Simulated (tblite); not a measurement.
Frequency calculation of CH₅OSi

System: CH₅OSi, multiplicity 2, SMILES CO[SiH2].
Method: GFN2-xTB harmonic vibrations, gas phase (tblite 0.8.0).

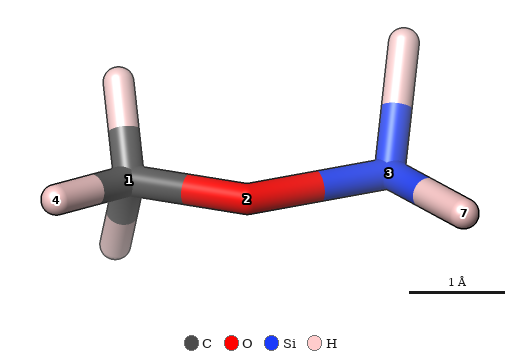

**Figure 1.** The input geometry (stick view, seen at a tilt; atoms are numbered from 1 in the order of the input). Bond lengths as drawn: C–H 1.09 Å, C–O 1.39 Å, H–Si 1.45 to 1.46 Å and O–Si 1.63 Å.

**The input**
```
{"job": {"kind": "ir", "xc": "GFN2-xTB", "basis": "xTB"}, "charge": 0, "multiplicity": 2}
C      1.352202    -0.190837     0.089318
O      0.127738    -0.310386    -0.551890
Si    -1.351630     0.214423    -0.100227
H      2.125395    -0.580856    -0.575443
H      1.576753     0.854223     0.322722
H      1.362809    -0.764287     1.021456
H     -2.116236    -0.250860    -1.237729
H     -1.350823     1.642650     0.204927
```

The first line tells a small driver script what to run in tblite; the rest is the geometry in Å.

Run as:
```bash
OMP_NUM_THREADS=1 python <driver script> task.json out
```

**The program's output**
```
mode    cm-1     km/mol
  1      99.9      1.00
  2     150.8      2.28
  3     228.5      6.96
  4     601.0     66.38
  5     637.9     92.33
  6     702.8     85.28
  7     755.1    198.26
  8    1137.3      3.04
  9    1146.2     38.00
 10    1166.6    192.14
 11    1424.0      0.13
 12    1487.9      4.25
 13    1490.9      1.62
 14    2255.3    338.20
 15    2386.8    334.37
 16    2928.5     48.09
 17    2945.0     44.41
 18    2982.6     31.55
ZPE 146.706  H(298)-E 163.124  G(298)-E 73.442 kJ/mol  S 300.79 J/(mol K)
```

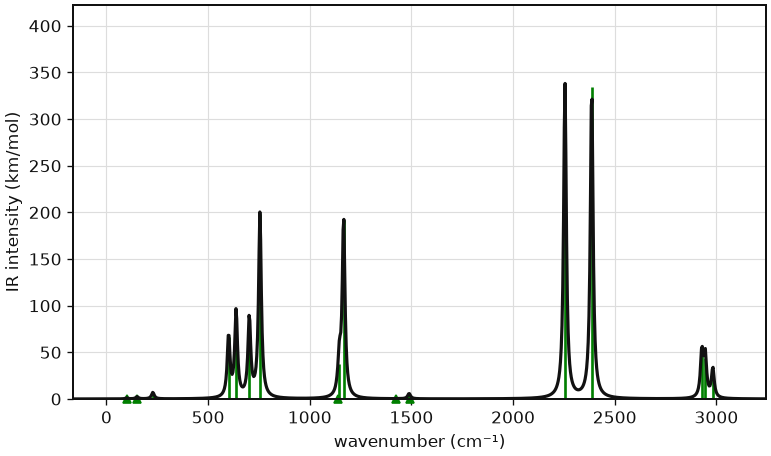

**Figure 2.** Harmonic infrared spectrum, unscaled: sticks (degenerate modes added up, dark ones marked on the axis) with a Lorentzian envelope of 16 cm⁻¹ full width, scaled to the tallest stick. 18 modes from 100 to 2983 cm⁻¹, none imaginary. The strongest line is at 2255 cm⁻¹ (338 km/mol).

**Summary**

- outcome: converged
- total energy: −284.6444 eV
- zero-point energy: 35.0630 kcal/mol
- hardware: 1 CPU thread, shared host
- peak memory: 0.44 GiB

A run of the GFN2-xTB harmonic vibrations calculation behind this (8 atoms in its input) took 0.15 s on one thread of AMD EPYC 7B13. The machine was shared, so the time is rough.
